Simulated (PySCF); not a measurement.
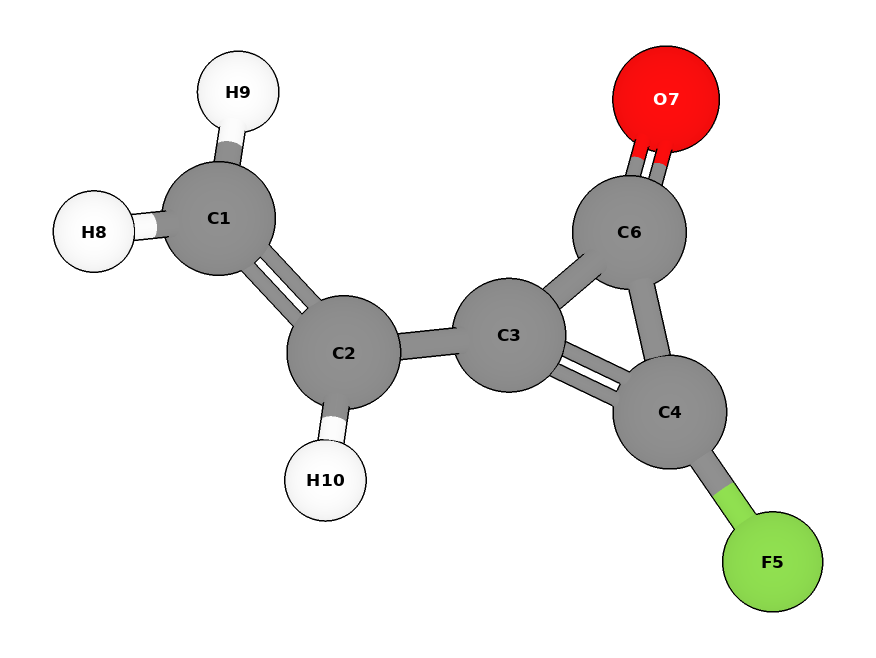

The computed structure is the end point of a GFN2-xTB optimisation. No frequency run is at hand to confirm it as a minimum. Electric field gradients from the ground-state density, B3LYP/pcJ-1 (PySCF 2.14.0), non-relativistic apart from any core potentials.

Give the largest field-gradient component, the quadrupole coupling constant and the asymmetry for 17O at O7 (Q = −25.6 mb), 2H at H8 (Q = 2.86 mb), 2H at H9 (Q = 2.86 mb).

```json
{"atom": "O7", "V_zz (a.u.)": "−1.409", "e²qQ/h (MHz)": "8.47", "η": "0.11"}
{"atom": "H8", "V_zz (a.u.)": "0.323", "e²qQ/h (MHz)": "0.217", "η": "0.04"}
{"atom": "H9", "V_zz (a.u.)": "0.317", "e²qQ/h (MHz)": "0.213", "η": "0.05"}
```

Timing: the B3LYP/pcJ-1 indirect spin-spin coupling run behind this (10 atoms in its input) took 39 s of wall time on one thread of Arm Neoverse N1, with a peak memory of 0.89 GiB. The host was shared with other jobs.
